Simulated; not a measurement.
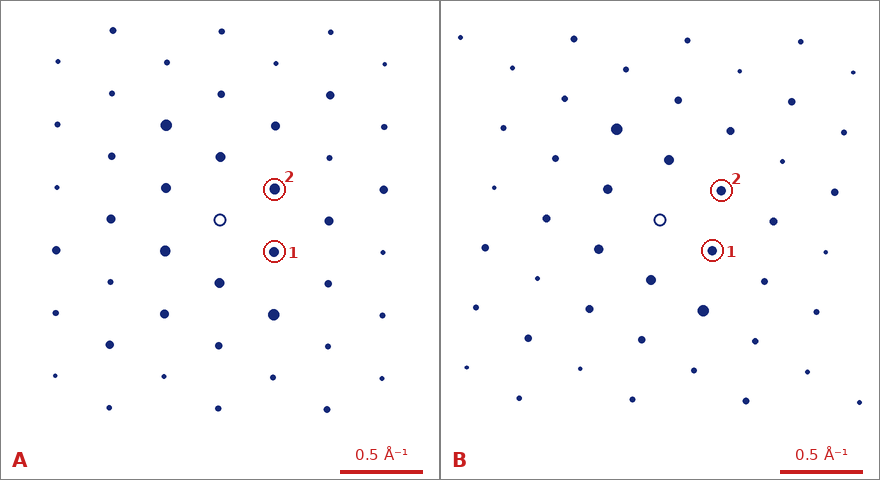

Kinematic electron diffraction patterns (200 kV, B = 0.5 Å², same scale) along [010] of the run's own cell, for the start and the end of one relaxation of Se2O with DFT PBE, scalar-relativistic, plane waves, PAW. k mesh 8×4×12. The start is a generated model structure, and the relaxation ends in the nearest stationary point of its symmetry, not necessarily the ground state. Spot 1 is -1 0 -1 and spot 2 is -2 0 0 in both.

Start structure:

```yaml
crystal:
  lattice:
    - [4.81670, 0.00000, 0.00000]
    - [0.00000, 9.09746, 0.00000]
    - [0.00000, 0.00000, 3.26293]
  atoms:
    - { symbol: Se, position: [0.19113, 0.43181, 0.00000] }
    - { symbol: Se, position: [0.80887, 0.56819, 0.00000] }
    - { symbol: Se, position: [0.69113, 0.06819, 0.50000] }
    - { symbol: Se, position: [0.30887, 0.93181, 0.50000] }
    - { symbol: O, position: [0.00000, 0.00000, 0.00000] }
    - { symbol: O, position: [0.50000, 0.50000, 0.50000] }
```

> Which pattern belongs to the start structure, and which to the relaxed one?

B is the start: its cell gives d(1) = 2.701 Å, d(2) = 2.408 Å and an angle of 55.9°. A is the relaxed structure, with d(1) = 2.603 Å (-3.7 %), d(2) = 2.600 Å (+7.9 %) and 60.0°.

> What did the relaxation do to the structure and the energy?

The volume changed by +3.2 % to 24.59 Å³ an atom; with the mean shift removed, the atoms moved by up to 0.09 Å relative to the cell; the space group stayed Pnnm (No. 58); the free energy fell by 15 meV an atom. Relaxed cell: a = 5.199 Å, b = 9.439 Å, c = 3.006 Å, α = 90.00°, β = 90.00°, γ = 90.00°.

Time and hardware: the PBE cell relaxation behind this (6 atoms in its input) took 6.9 min on one thread of Intel Xeon 6975P-C (Granite Rapids), with a peak memory of 0.78 GiB. The command was `dft run input.yaml --threads 1 --pin off --max-ram 2560MiB --backend cpu --events-out ev --progress --plain --runs-dir out`. The host was shared with other jobs. The program was a development build.
